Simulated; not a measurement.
Run report: CH$_{9}$BClNSi$_{2}$, molecular dynamics (part 1 of 3)

System: CH$_{9}$BClNSi$_{2}$.
Method: UKS LDA/STO-3G.

It belongs to a series of runs on one base structure; here: dynamics from the start.

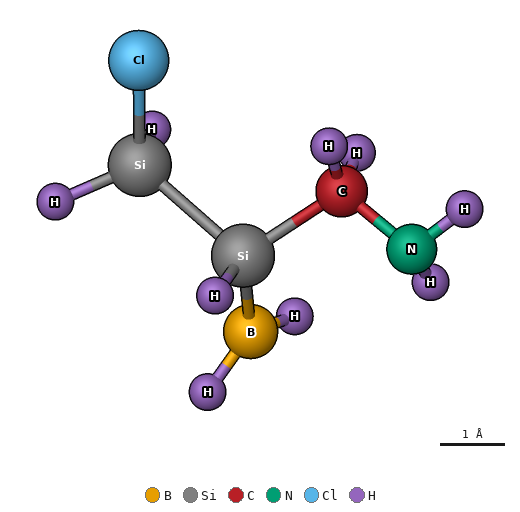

*The input geometry (ball-and-stick view, seen at a tilt).*

## Input
```yaml
crystal:
  periodic: [false, false, false]
  atoms:
    - { symbol: B, position_ang: [-1.762842, -0.748022, -0.852435] }
    - { symbol: Si, position_ang: [-0.573625, 0.312302, 0.228812] }
    - { symbol: C, position_ang: [0.967703, -0.60282, 0.823969] }
    - { symbol: "N", position_ang: [0.560481, -1.674267, 1.798618] }
    - { symbol: Si, position_ang: [0.105949, 1.928091, -1.19746] }
    - { symbol: Cl, position_ang: [1.737109, 2.962691, -0.356714] }
    - { symbol: H, position_ang: [-2.904959, -0.482776, -0.945403] }
    - { symbol: H, position_ang: [-1.359009, -1.636379, -1.510357] }
    - { symbol: H, position_ang: [-1.221006, 0.9806, 1.343361] }
    - { symbol: H, position_ang: [1.546659, -0.975207, -0.05011] }
    - { symbol: H, position_ang: [1.620995, 0.108921, 1.36205] }
    - { symbol: H, position_ang: [0.116011, -2.435901, 1.203071] }
    - { symbol: H, position_ang: [1.469193, -2.130986, 2.111966] }
    - { symbol: H, position_ang: [-0.914883, 2.931384, -1.461283] }
    - { symbol: H, position_ang: [0.590424, 1.411668, -2.468785] }
magnetization:
  spin_polarized: true
basis:
  gaussian: { orbitals: STO-3G }
hamiltonian:
  xc: lda
md:
  timestep: 0.5
  n_steps: 124
  ensemble: nve
  temperature: 1500.0
  initial_velocities: maxwell_boltzmann
  seed: 283024
  masses: [{ species: H, mass: 10.0 }]
```

Launched with:
```bash
dft run input.yaml --threads 1 --pin off --max-ram 2048MiB --backend cpu --events-out ev --progress --plain --runs-dir out
```

## Output
```
Engine: dft, aarch64-unknown-linux-gnu
Functional definition: SPW92
  exchange = slater_x
  correlation = pw_c
698 factors; integrals over basis functions are off by at most 1.3e-5 eV
mean field evaluation 1: about -31127.0775 eV, gradient 2.0e1 eV
mean field evaluation 2: about -31074.1693 eV, gradient 6.4e1 eV
mean field evaluation 4: about -31129.8259 eV, gradient 5.2e0 eV
mean field evaluation 8: about -31129.9473 eV, gradient 2.2e-1 eV
mean field evaluation 16: about -31119.2144 eV, gradient 2.4e1 eV
mean field -31129.94765259 eV, -1144.0044755963 hartree, gradient 8.5e-5 eV, S^2 0.000000; 2 other end points of the search recorded, 0 dependent functions left out
the calculation of the forces begins
reference -31129.94767982 eV, -1144.0044765968 hartree; 36, 36 occupied and 15, 15 virtual orbitals, 698 factors
md step     0: t =     0.00 fs  T =  1500.0 K  F+E_penalty+E_count = -31129.94765259 eV  E_kin = 2.520570 eV  conserved = -31127.42708261 eV  (46 SCF iters)
these checks for a lower state are left out or cut short: starts, cluster_reference, orbital_swaps, neighbouring_geometries, increment
698 factors; integrals over basis functions are off by at most 1.3e-5 eV
mean field -31129.93788707 eV, -1144.0041167200 hartree, gradient 2.4e-5 eV, S^2 0.000000; 0 other end points of the search recorded, 0 dependent functions left out
the calculation of the forces begins
reference -31129.93791425 eV, -1144.0041177189 hartree; 36, 36 occupied and 15, 15 virtual orbitals, 698 factors
md step     1: t =     0.50 fs  T =  1494.2 K  F+E_penalty+E_count = -31129.93788707 eV  E_kin = 2.510827 eV  conserved = -31127.42706043 eV  (20 SCF iters)
[... from here on the SCF iterations and repeated set-up lines of each step are left out, up to the last step ...]
md step     2: t =     1.00 fs  T =  1477.2 K  F+E_penalty+E_count = -31129.90925847 eV  E_kin = 2.482268 eV  conserved = -31127.42699064 eV  (20 SCF iters)
md step     3: t =     1.50 fs  T =  1449.7 K  F+E_penalty+E_count = -31129.86288352 eV  E_kin = 2.436005 eV  conserved = -31127.42687843 eV  (20 SCF iters)
md step     4: t =     2.00 fs  T =  1412.7 K  F+E_penalty+E_count = -31129.80054911 eV  E_kin = 2.373818 eV  conserved = -31127.42673135 eV  (20 SCF iters)
md step     5: t =     2.50 fs  T =  1367.6 K  F+E_penalty+E_count = -31129.72459069 eV  E_kin = 2.298031 eV  conserved = -31127.42655920 eV  (20 SCF iters)
md step     6: t =     3.00 fs  T =  1316.0 K  F+E_penalty+E_count = -31129.63774437 eV  E_kin = 2.211372 eV  conserved = -31127.42637275 eV  (21 SCF iters)
md step     7: t =     3.50 fs  T =  1259.7 K  F+E_penalty+E_count = -31129.54298587 eV  E_kin = 2.116804 eV  conserved = -31127.42618173 eV  (20 SCF iters)
md step     8: t =     4.00 fs  T =  1200.5 K  F+E_penalty+E_count = -31129.44337086 eV  E_kin = 2.017376 eV  conserved = -31127.42599518 eV  (20 SCF iters)
md step     9: t =     4.50 fs  T =  1140.3 K  F+E_penalty+E_count = -31129.34188342 eV  E_kin = 1.916062 eV  conserved = -31127.42582125 eV  (21 SCF iters)
md step    10: t =     5.00 fs  T =  1080.5 K  F+E_penalty+E_count = -31129.24130170 eV  E_kin = 1.815634 eV  conserved = -31127.42566765 eV  (21 SCF iters)
md step    11: t =     5.50 fs  T =  1022.7 K  F+E_penalty+E_count = -31129.14408298 eV  E_kin = 1.718543 eV  conserved = -31127.42553975 eV  (20 SCF iters)
md step    12: t =     6.00 fs  T =   968.1 K  F+E_penalty+E_count = -31129.05227671 eV  E_kin = 1.626835 eV  conserved = -31127.42544127 eV  (20 SCF iters)
md step    13: t =     6.50 fs  T =   917.7 K  F+E_penalty+E_count = -31128.96746407 eV  E_kin = 1.542090 eV  conserved = -31127.42537439 eV  (20 SCF iters)
md step    14: t =     7.00 fs  T =   872.1 K  F+E_penalty+E_count = -31128.89072376 eV  E_kin = 1.465385 eV  conserved = -31127.42533897 eV  (20 SCF iters)
md step    15: t =     7.50 fs  T =   831.5 K  F+E_penalty+E_count = -31128.82262744 eV  E_kin = 1.397293 eV  conserved = -31127.42533414 eV  (20 SCF iters)
md step    16: t =     8.00 fs  T =   796.2 K  F+E_penalty+E_count = -31128.76325842 eV  E_kin = 1.337901 eV  conserved = -31127.42535704 eV  (21 SCF iters)
md step    17: t =     8.50 fs  T =   765.8 K  F+E_penalty+E_count = -31128.71225717 eV  E_kin = 1.286854 eV  conserved = -31127.42540347 eV  (20 SCF iters)
md step    18: t =     9.00 fs  T =   740.0 K  F+E_penalty+E_count = -31128.66888951 eV  E_kin = 1.243421 eV  conserved = -31127.42546803 eV  (21 SCF iters)
md step    19: t =     9.50 fs  T =   718.0 K  F+E_penalty+E_count = -31128.63213518 eV  E_kin = 1.206591 eV  conserved = -31127.42554412 eV  (21 SCF iters)
md step    20: t =    10.00 fs  T =   699.3 K  F+E_penalty+E_count = -31128.60079364 eV  E_kin = 1.175170 eV  conserved = -31127.42562412 eV  (20 SCF iters)
md step    21: t =    10.50 fs  T =   683.1 K  F+E_penalty+E_count = -31128.57360331 eV  E_kin = 1.147902 eV  conserved = -31127.42570083 eV  (21 SCF iters)
md step    22: t =    11.00 fs  T =   668.7 K  F+E_penalty+E_count = -31128.54936301 eV  E_kin = 1.123597 eV  conserved = -31127.42576557 eV  (21 SCF iters)
md step    23: t =    11.50 fs  T =   655.4 K  F+E_penalty+E_count = -31128.52705719 eV  E_kin = 1.101244 eV  conserved = -31127.42581277 eV  (21 SCF iters)
md step    24: t =    12.00 fs  T =   642.8 K  F+E_penalty+E_count = -31128.50596035 eV  E_kin = 1.080124 eV  conserved = -31127.42583657 eV  (20 SCF iters)
md step    25: t =    12.50 fs  T =   630.7 K  F+E_penalty+E_count = -31128.48572290 eV  E_kin = 1.059890 eV  conserved = -31127.42583307 eV  (21 SCF iters)
md step    26: t =    13.00 fs  T =   619.3 K  F+E_penalty+E_count = -31128.46642074 eV  E_kin = 1.040618 eV  conserved = -31127.42580234 eV  (21 SCF iters)
md step    27: t =    13.50 fs  T =   608.7 K  F+E_penalty+E_count = -31128.44855560 eV  E_kin = 1.022808 eV  conserved = -31127.42574750 eV  (21 SCF iters)
md step    28: t =    14.00 fs  T =   599.5 K  F+E_penalty+E_count = -31128.43300321 eV  E_kin = 1.007328 eV  conserved = -31127.42567515 eV  (21 SCF iters)
md step    29: t =    14.50 fs  T =   592.3 K  F+E_penalty+E_count = -31128.42090731 eV  E_kin = 0.995312 eV  conserved = -31127.42559580 eV  (21 SCF iters)
md step    30: t =    15.00 fs  T =   588.0 K  F+E_penalty+E_count = -31128.41352264 eV  E_kin = 0.988002 eV  conserved = -31127.42552058 eV  (21 SCF iters)
md step    31: t =    15.50 fs  T =   587.1 K  F+E_penalty+E_count = -31128.41203138 eV  E_kin = 0.986569 eV  conserved = -31127.42546200 eV  (21 SCF iters)
md step    32: t =    16.00 fs  T =   590.3 K  F+E_penalty+E_count = -31128.41734937 eV  E_kin = 0.991918 eV  conserved = -31127.42543112 eV  (22 SCF iters)
md step    33: t =    16.50 fs  T =   597.8 K  F+E_penalty+E_count = -31128.42995633 eV  E_kin = 1.004520 eV  conserved = -31127.42543613 eV  (22 SCF iters)
md step    34: t =    17.00 fs  T =   609.6 K  F+E_penalty+E_count = -31128.44977380 eV  E_kin = 1.024295 eV  conserved = -31127.42547874 eV  (22 SCF iters)
md step    35: t =    17.50 fs  T =   625.2 K  F+E_penalty+E_count = -31128.47612200 eV  E_kin = 1.050564 eV  conserved = -31127.42555822 eV  (22 SCF iters)
md step    36: t =    18.00 fs  T =   644.0 K  F+E_penalty+E_count = -31128.50774815 eV  E_kin = 1.082081 eV  conserved = -31127.42566716 eV  (22 SCF iters)
md step    37: t =    18.50 fs  T =   664.8 K  F+E_penalty+E_count = -31128.54293577 eV  E_kin = 1.117142 eV  conserved = -31127.42579390 eV  (22 SCF iters)
md step    38: t =    19.00 fs  T =   686.6 K  F+E_penalty+E_count = -31128.57967328 eV  E_kin = 1.153746 eV  conserved = -31127.42592775 eV  (22 SCF iters)
md step    39: t =    19.50 fs  T =   708.0 K  F+E_penalty+E_count = -31128.61584384 eV  E_kin = 1.189789 eV  conserved = -31127.42605495 eV  (22 SCF iters)
md step    40: t =    20.00 fs  T =   728.0 K  F+E_penalty+E_count = -31128.64942749 eV  E_kin = 1.223263 eV  conserved = -31127.42616429 eV  (22 SCF iters)
md step    41: t =    20.50 fs  T =   745.3 K  F+E_penalty+E_count = -31128.67867533 eV  E_kin = 1.252428 eV  conserved = -31127.42624726 eV  (22 SCF iters)
md step    42: t =    21.00 fs  T =   759.3 K  F+E_penalty+E_count = -31128.70224446 eV  E_kin = 1.275946 eV  conserved = -31127.42629845 eV  (35 SCF iters)
md step    43: t =    21.50 fs  T =   769.5 K  F+E_penalty+E_count = -31128.71928436 eV  E_kin = 1.292969 eV  conserved = -31127.42631578 eV  (22 SCF iters)
md step    44: t =    22.00 fs  T =   775.5 K  F+E_penalty+E_count = -31128.72947197 eV  E_kin = 1.303172 eV  conserved = -31127.42630005 eV  (22 SCF iters)
md step    45: t =    22.50 fs  T =   777.6 K  F+E_penalty+E_count = -31128.73300125 eV  E_kin = 1.306746 eV  conserved = -31127.42625493 eV  (22 SCF iters)
md step    46: t =    23.00 fs  T =   776.2 K  F+E_penalty+E_count = -31128.73053286 eV  E_kin = 1.304347 eV  conserved = -31127.42618567 eV  (22 SCF iters)
md step    47: t =    23.50 fs  T =   771.9 K  F+E_penalty+E_count = -31128.72311506 eV  E_kin = 1.297016 eV  conserved = -31127.42609868 eV  (22 SCF iters)
md step    48: t =    24.00 fs  T =   765.4 K  F+E_penalty+E_count = -31128.71208351 eV  E_kin = 1.286083 eV  conserved = -31127.42600056 eV  (22 SCF iters)
md step    49: t =    24.50 fs  T =   757.6 K  F+E_penalty+E_count = -31128.69895095 eV  E_kin = 1.273052 eV  conserved = -31127.42589899 eV  (22 SCF iters)
md step    50: t =    25.00 fs  T =   749.5 K  F+E_penalty+E_count = -31128.68529004 eV  E_kin = 1.259489 eV  conserved = -31127.42580118 eV  (22 SCF iters)
md step    51: t =    25.50 fs  T =   742.0 K  F+E_penalty+E_count = -31128.67262027 eV  E_kin = 1.246907 eV  conserved = -31127.42571374 eV  (22 SCF iters)
md step    52: t =    26.00 fs  T =   735.9 K  F+E_penalty+E_count = -31128.66230356 eV  E_kin = 1.236661 eV  conserved = -31127.42564213 eV  (22 SCF iters)
md step    53: t =    26.50 fs  T =   731.9 K  F+E_penalty+E_count = -31128.65545687 eV  E_kin = 1.229864 eV  conserved = -31127.42559237 eV  (22 SCF iters)
md step    54: t =    27.00 fs  T =   730.4 K  F+E_penalty+E_count = -31128.65287669 eV  E_kin = 1.227312 eV  conserved = -31127.42556459 eV  (22 SCF iters)
md step    55: t =    27.50 fs  T =   731.6 K  F+E_penalty+E_count = -31128.65500140 eV  E_kin = 1.229440 eV  conserved = -31127.42556116 eV  (22 SCF iters)
md step    56: t =    28.00 fs  T =   735.7 K  F+E_penalty+E_count = -31128.66188619 eV  E_kin = 1.236305 eV  conserved = -31127.42558150 eV  (22 SCF iters)
md step    57: t =    28.50 fs  T =   742.4 K  F+E_penalty+E_count = -31128.67321092 eV  E_kin = 1.247587 eV  conserved = -31127.42562359 eV  (21 SCF iters)
md step    58: t =    29.00 fs  T =   751.4 K  F+E_penalty+E_count = -31128.68831121 eV  E_kin = 1.262627 eV  conserved = -31127.42568429 eV  (21 SCF iters)
md step    59: t =    29.50 fs  T =   762.0 K  F+E_penalty+E_count = -31128.70623057 eV  E_kin = 1.280471 eV  conserved = -31127.42575934 eV  (21 SCF iters)
md step    60: t =    30.00 fs  T =   773.6 K  F+E_penalty+E_count = -31128.72578877 eV  E_kin = 1.299945 eV  conserved = -31127.42584347 eV  (21 SCF iters)
md step    61: t =    30.50 fs  T =   785.4 K  F+E_penalty+E_count = -31128.74566130 eV  E_kin = 1.319731 eV  conserved = -31127.42593078 eV  (21 SCF iters)
md step    62: t =    31.00 fs  T =   796.5 K  F+E_penalty+E_count = -31128.76446499 eV  E_kin = 1.338448 eV  conserved = -31127.42601677 eV  (21 SCF iters)
md step    63: t =    31.50 fs  T =   806.2 K  F+E_penalty+E_count = -31128.78083906 eV  E_kin = 1.354743 eV  conserved = -31127.42609641 eV  (22 SCF iters)
md step    64: t =    32.00 fs  T =   813.7 K  F+E_penalty+E_count = -31128.79352350 eV  E_kin = 1.367358 eV  conserved = -31127.42616535 eV  (22 SCF iters)
md step    65: t =    32.50 fs  T =   818.4 K  F+E_penalty+E_count = -31128.80142751 eV  E_kin = 1.375207 eV  conserved = -31127.42622004 eV  (22 SCF iters)
md step    66: t =    33.00 fs  T =   819.7 K  F+E_penalty+E_count = -31128.80368681 eV  E_kin = 1.377429 eV  conserved = -31127.42625803 eV  (21 SCF iters)
md step    67: t =    33.50 fs  T =   817.3 K  F+E_penalty+E_count = -31128.79970773 eV  E_kin = 1.373431 eV  conserved = -31127.42627718 eV  (21 SCF iters)
md step    68: t =    34.00 fs  T =   811.1 K  F+E_penalty+E_count = -31128.78919951 eV  E_kin = 1.362924 eV  conserved = -31127.42627556 eV  (22 SCF iters)
md step    69: t =    34.50 fs  T =   801.0 K  F+E_penalty+E_count = -31128.77219727 eV  E_kin = 1.345943 eV  conserved = -31127.42625416 eV  (22 SCF iters)
md step    70: t =    35.00 fs  T =   787.2 K  F+E_penalty+E_count = -31128.74906614 eV  E_kin = 1.322854 eV  conserved = -31127.42621249 eV  (22 SCF iters)
md step    71: t =    35.50 fs  T =   770.3 K  F+E_penalty+E_count = -31128.72050064 eV  E_kin = 1.294350 eV  conserved = -31127.42615112 eV  (22 SCF iters)
md step    72: t =    36.00 fs  T =   750.7 K  F+E_penalty+E_count = -31128.68750934 eV  E_kin = 1.261437 eV  conserved = -31127.42607199 eV  (22 SCF iters)
md step    73: t =    36.50 fs  T =   729.2 K  F+E_penalty+E_count = -31128.65138545 eV  E_kin = 1.225407 eV  conserved = -31127.42597807 eV  (22 SCF iters)
md step    74: t =    37.00 fs  T =   706.9 K  F+E_penalty+E_count = -31128.61366092 eV  E_kin = 1.187789 eV  conserved = -31127.42587231 eV  (22 SCF iters)
md step    75: t =    37.50 fs  T =   684.5 K  F+E_penalty+E_count = -31128.57604649 eV  E_kin = 1.150287 eV  conserved = -31127.42575973 eV  (49 SCF iters)
md step    76: t =    38.00 fs  T =   663.4 K  F+E_penalty+E_count = -31128.54035100 eV  E_kin = 1.114704 eV  conserved = -31127.42564721 eV  (22 SCF iters)
md step    77: t =    38.50 fs  T =   644.4 K  F+E_penalty+E_count = -31128.50838056 eV  E_kin = 1.082839 eV  conserved = -31127.42554108 eV  (21 SCF iters)
md step    78: t =    39.00 fs  T =   628.7 K  F+E_penalty+E_count = -31128.48182779 eV  E_kin = 1.056378 eV  conserved = -31127.42544988 eV  (21 SCF iters)
md step    79: t =    39.50 fs  T =   617.0 K  F+E_penalty+E_count = -31128.46214648 eV  E_kin = 1.036766 eV  conserved = -31127.42538066 eV  (22 SCF iters)
md step    80: t =    40.00 fs  T =   610.0 K  F+E_penalty+E_count = -31128.45043350 eV  E_kin = 1.025093 eV  conserved = -31127.42534056 eV  (22 SCF iters)
md step    81: t =    40.50 fs  T =   608.2 K  F+E_penalty+E_count = -31128.44732188 eV  E_kin = 1.021987 eV  conserved = -31127.42533441 eV  (22 SCF iters)
```

Timing: the LDA/STO-3G dynamics run behind this (15 atoms in its input) took 7.5 min of wall time on one thread of Arm Neoverse V1, with a peak memory of 0.12 GiB. The host was shared, and the program was a development build.
